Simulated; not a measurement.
## Single-point calculation, with input and output: Ta

- system: Ta (8 atoms in the cell)
- method: DFT, r2SCAN, plane waves, PAW, no spin polarisation

The geometry comes from this level: r2SCAN. Figures and captions count atoms from 1; the log counts them from 0 in places.

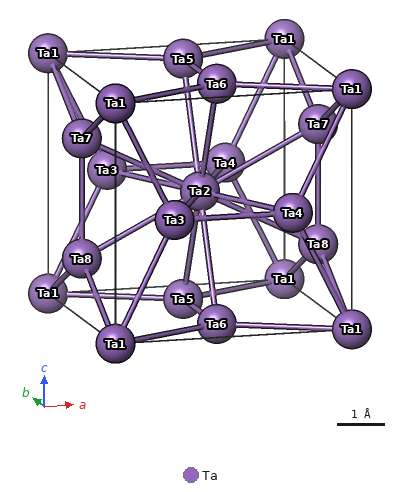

*The structure (ball-and-stick view of the cell of the calculation, seen slightly off an axis; atoms are numbered from 1 in the order of the input).*

Near neighbours in the crystal (not all of them lie inside the picture): Ta has 12 Ta at 2.96 Å; Ta has 6 Ta at 2.65 to 2.96 Å.

## Results in brief

- outcome: converged
- space group (tolerance 0.01 Å): Pm-3n (223)
- electrons treated: 104
- free energy: −79554.4547 eV
- Fermi energy: 17.875 eV
- band gap: none (metallic)
- pressure: 0.00 GPa
- largest force (length of the vector): under 0.001 eV/Å
- hardware: 2 threads of Arm Neoverse V2, 24 GiB of memory available, shared host
- wall time: 6.7 s (CPU time 13 s)
- peak memory: 0.68 GiB

## Remarks

Spin–orbit coupling is left out, which matters for Ta.

## The input
```yaml
crystal:
  lattice:
    - [5.2928238056, 0.0, 0.0]
    - [0.0, 5.2928238056, 0.0]
    - [0.0, 0.0, 5.2928238056]
  atoms:
    - { symbol: Ta, position: [0.0, 0.0, 0.0] }
    - { symbol: Ta, position: [0.5, 0.5, 0.5] }
    - { symbol: Ta, position: [0.25, 0.0, 0.5] }
    - { symbol: Ta, position: [0.75, 0.0, 0.5] }
    - { symbol: Ta, position: [0.5, 0.75, 0.0] }
    - { symbol: Ta, position: [0.5, 0.25, 0.0] }
    - { symbol: Ta, position: [0.0, 0.5, 0.75] }
    - { symbol: Ta, position: [0.0, 0.5, 0.25] }
kpoints:
  mp_grid: { grid: [4, 4, 4] }
hamiltonian:
  xc: r2scan
scf:
  occupations: { method: fermi_dirac, width: 0.02 }
  n_extra_bands: 6
output:
  forces: true
  stress: true
  eigenvalues: true
```

Command:
```bash
dft run input.yaml --threads 2 --pin off --max-ram 3686MiB --backend cpu --events-out ev --progress --plain --runs-dir out
```

## The program's output
```
scf.n_extra_bands = 6 over 52 filled bands (N_el = 104.0): the run solves 58 bands
Engine: dft, aarch64-unknown-linux-gnu
Pseudopotentials: kind: paw
Pseudopotential: Ta, paw, valence charge 13, recommended cutoff 500 eV (meta_gga), Ta.paw
Functional definition: r2SCAN
  parameter k0 = 0.174
  parameter k1 = 0.065
  parameter a1 = 4.9479
  exchange = r2scan_x(k0 = k0, k1 = k1, a1 = a1)
  correlation = r2scan_c
Crystal: 8 atoms, lattice volume = 148.273 Å³
Basis set: ecut = 500 eV, 3791 PW (Γ), exchange–correlation on 160×160×160 points (64 copies of the dense FFT grid, shifted against one another)
Bands: 58, of which v1, the nominal top of the filled ones, is band 52 counted from 1 (51 counted from 0)
Symmetry: 48 space group operations
Space group: Pm-3n (ITA 223), of the structure as read, at distance tolerance 5.3e-5 Å
k-points: 10 of 64
Non-local potential: Ta, projectors of the file, l = 0: 3, l = 1: 2, l = 2: 2, l = 3: 1
PAW form: soft (Blöchl's): semilocal exchange-correlation on the pseudo side does not see the compensation charge
PAW frozen core: Ta, regenerated for the run's functional (the file was generated under x = pbe(κ = 0.804, μ = 0.2195149727645171), c = pbe(β = 0.06672455060314922))
PAW one-centre angular grid: Ta, 590 points (default); XC on 160 Gauss nodes
Initial density: superposition of atomic densities (neutral atoms: chi_scale 0, normalization atom), corrected by the library's trained network
Initial wavefunctions: pseudopotential atomic-orbital guess
Functional: x = r2scan, c = r2scan; τ floored in thin density (d = 2e-4 eV/Å³)
SCF iter   1: F=—  HF=-79554.303510 eV  |F-HF|=—  |Δ(HF+E_count)|=         —  Δρ=7.49e-3  dr2=6.29e-2  dr2_τ=1.31e-1  ethr=1.77e-3  ⟨swp⟩=6.3  Hψ=2362  notcnv=0
preconditioner: auto → Resta (q_TF=auto, 2.572 Å⁻¹)  ε∞=33.9  [insulator: Δε(μ)=0.243 eV  Ē_g=3.361 eV  σ=0.020 eV  W_gap=0.69  n_scr=32 (ndim 8)  ℏωp=19.3 eV  f_vac=0.000  D(μ)=4.87/eV (n_scr^D=32)  ε∞_Penn≈33.9]
SCF iter   2: F=—  HF=-79554.443622 eV  |F-HF|=—  |Δ(HF+E_count)|=   1.40e-1  Δρ=4.86e-3  dr2=1.76e-2  dr2_τ=3.85e-3  ethr=6.05e-5  ⟨swp⟩=3.2  Hψ=1196  notcnv=0  defer=2
SCF iter   3: F=—  HF=-79554.454377 eV  |F-HF|=—  |Δ(HF+E_count)|=   1.08e-2  Δρ=1.34e-3  dr2=3.09e-3  dr2_τ=7.90e-4  ethr=1.70e-5  ⟨swp⟩=3.0  Hψ=1154  notcnv=0  defer=2
SCF iter   4: F=—  HF=-79554.454717 eV  |F-HF|=—  |Δ(HF+E_count)|=   3.40e-4  Δρ=2.94e-4  dr2=7.56e-5  dr2_τ=1.05e-5  ethr=2.97e-6  ⟨swp⟩=2.9  Hψ=1013  notcnv=0  defer=2
SCF iter   5: F=—  HF=-79554.454748 eV  |F-HF|=—  |Δ(HF+E_count)|=   3.12e-5  Δρ=5.90e-5  dr2=4.85e-6  dr2_τ=4.65e-7  ethr=7.27e-8  ⟨swp⟩=2.0  Hψ=788  notcnv=0  defer=2
SCF iter   6: F=—  HF=-79554.454750 eV  |F-HF|=—  |Δ(HF+E_count)|=   1.50e-6  Δρ=1.46e-5  dr2=3.30e-7  dr2_τ=2.67e-8  ethr=4.66e-9  ⟨swp⟩=2.9  Hψ=1029  notcnv=0  defer=2
SCF iter   7: F=-79554.454750 eV  HF=-79554.454750 eV  |F-HF|=8.88e-10  |Δ(HF+E_count)|=   6.52e-8  Δρ=2.35e-6  dr2=8.60e-9  dr2_τ=6.91e-10  ethr=9.62e-11  ⟨swp⟩=7.3  Hψ=2217  notcnv=0
SCF 1 converged in 7 iterations: F = -79554.454750 eV  dr2 = 8.60e-9
  greatest PAW one-centre occupation: 0.998 electrons in one spin orbital (limit 2), on the Ta atom at site 3 (counted from 0), in its partial waves of l = 0
```

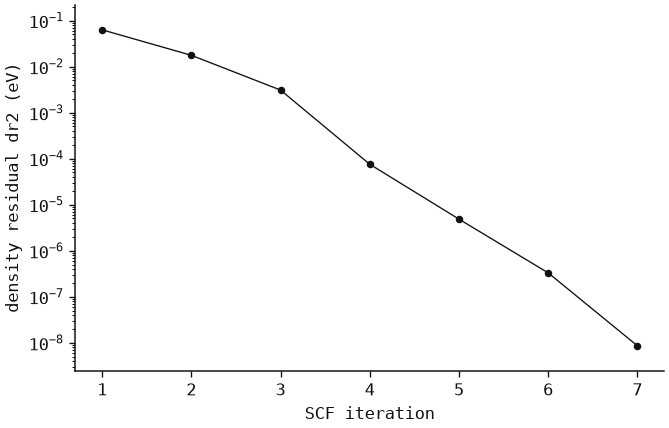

*Convergence of the self-consistent field: density residual dr2 against the SCF iteration.*

The residual falls at every step.

```
SCF converged after 7 iterations
Free energy (F): -79554.454750 eV
Harris-Foulkes:  -79554.454750 eV  (|F-HF|=8.88e-10)
Internal energy: -79554.448169 eV  (E = F + TS)
E sigma→0 (E₀):  -79554.451459 eV
Entropy (-TS):   -0.006581 eV (-0.823 meV/atom)
Fermi energy:    17.874586 eV
--- Per-component energies (eV) ---
  E_band       = -1003.570197
  E_kinetic    = 2928.513329
  E_local      = -4552.183398  (includes V_loc(G=0)·N_el)
  E_nonlocal   = 116.188529
  E_hartree    = 1574.792919
  E_xc         = -1633.536671
  E_vxc        = -1773.039224  (∫ρ·V_xc dr)
  E_paw        = -67382.468921  (= ΣΔE_a)
  E_vpaw       = -961.640713  (= ΣTr[D̂ρ^β])
  E_aug_tail   = 0.000689  (compensation charges beyond the density's cutoff)
  E_vtau       = 89.002984  (kinetic-family band-sum trace: ∫τ·v_τ [+ j·A + Jᵃ·Aᵃ] dr)
  E_ewald      = -10599.704403
  E_core_change = -6.050242  (= ΣΔE_core)
  E_smearing   = -0.006581  (= −TS)
  E_closure    = -0.000000  (closes the sum)
  Σ components = -79554.454750   (vs F -79554.454750, Δ=0.00e0)
--- Forces (eV/Å), atoms counted from 1 ---
  atom   1  Ta     0.00000000    -0.00000000     0.00000000
  atom   2  Ta     0.00000000    -0.00000000     0.00000000
  atom   3  Ta     0.00000000     0.00000000     0.00000000
  atom   4  Ta     0.00000000    -0.00000000     0.00000000
  atom   5  Ta    -0.00000000    -0.00000000     0.00000000
  atom   6  Ta     0.00000000    -0.00000000     0.00000000
  atom   7  Ta    -0.00000000    -0.00000000     0.00000000
  atom   8  Ta    -0.00000000     0.00000000     0.00000000
  max |Σ_I F_I| component: 4.77e-18 eV/Å
--- Stress (GPa, compression-positive) ---
        0.004061      -0.000000       0.000000
       -0.000000       0.004061       0.000000
        0.000000       0.000000       0.004061
  P = ⅓ Tr σ = 0.0041 GPa (0.041 kbar)
--- Band table (eV; the first three rows and the last of 10) ---
  k-point 0: bands = ["-51.1881", "-51.1102", "-51.1102", "-51.1040", "-51.0580", "-50.9822", "-50.9822", "-50.9822", "-17.8652", "-17.8652", "-17.7308", "-17.4536", "-17.4536", "-17.4536", "-17.2051", "-17.2051", "-17.2051", "-16.8405", "-16.8405", "-16.8405", "-16.7451", "-16.7451", "-16.7451", "-16.6749", "-16.6749", "-16.6749", "-16.6139", "-16.6139", "-16.6139", "-16.1951", "-16.1951", "-16.1951", "9.7116", "13.4997", "13.4997", "14.2958", "15.1556", "15.1556", "15.1556", "15.8885", "15.9486", "15.9486", "15.9486", "16.5444", "16.5444", "16.5444", "16.7312", "16.7312", "16.7312", "16.9006", "17.1648", "17.1648", "18.1603", "18.1603", "18.9327", "18.9327", "18.9327", "21.1248"]
  k-point 1: bands = ["-51.1749", "-51.1187", "-51.1007", "-51.0977", "-51.0604", "-51.0006", "-50.9822", "-50.9822", "-17.8793", "-17.8240", "-17.5921", "-17.4396", "-17.4396", "-17.3297", "-17.2468", "-17.2468", "-17.1012", "-16.8395", "-16.8395", "-16.8266", "-16.7743", "-16.7743", "-16.7592", "-16.7462", "-16.7312", "-16.6228", "-16.6228", "-16.6051", "-16.6051", "-16.4486", "-16.1982", "-16.1982", "10.2530", "13.0932", "13.6884", "13.9443", "15.0007", "15.0007", "15.4757", "15.7235", "15.7235", "15.8779", "16.0246", "16.3185", "16.4088", "16.6233", "16.6610", "16.6610", "17.2628", "17.2628", "17.5675", "17.7111", "18.2004", "18.3802", "18.7610", "18.7610", "19.5693", "19.6857"]
  k-point 2: bands = ["-51.1455", "-51.1455", "-51.0898", "-51.0898", "-51.0414", "-51.0414", "-50.9822", "-50.9822", "-17.8678", "-17.8678", "-17.4269", "-17.4269", "-17.2771", "-17.2771", "-17.0951", "-17.0951", "-17.0017", "-17.0017", "-16.8854", "-16.8854", "-16.8827", "-16.8827", "-16.7930", "-16.7930", "-16.7466", "-16.7466", "-16.6014", "-16.6014", "-16.5883", "-16.5883", "-16.2014", "-16.2014", "11.6389", "11.6389", "13.7531", "13.7531", "14.8463", "14.8463", "15.5455", "15.5455", "15.8262", "15.8262", "16.2517", "16.2517", "16.7705", "16.7705", "16.9732", "16.9732", "17.4538", "17.4538", "17.7922", "17.7922", "18.3726", "18.3726", "18.5226", "18.5226", "20.1567", "20.1567"]
  k-point 9: bands = ["-51.1041", "-51.1041", "-51.0519", "-51.0519", "-51.0519", "-51.0519", "-51.0519", "-51.0519", "-17.3086", "-17.3086", "-17.3086", "-17.3086", "-17.3086", "-17.3086", "-17.0859", "-17.0859", "-16.8835", "-16.8835", "-16.8835", "-16.8835", "-16.8835", "-16.8835", "-16.8014", "-16.8014", "-16.8014", "-16.8014", "-16.7298", "-16.7298", "-16.7298", "-16.7298", "-16.7298", "-16.7298", "14.0572", "14.0572", "14.0572", "14.0572", "14.0572", "14.0572", "14.3496", "14.3496", "16.1688", "16.1688", "16.1688", "16.1688", "17.0901", "17.0901", "17.0901", "17.0901", "17.0901", "17.0901", "17.8578", "17.8578", "17.8578", "17.8578", "17.8578", "17.8578", "20.9566", "20.9566"]
```
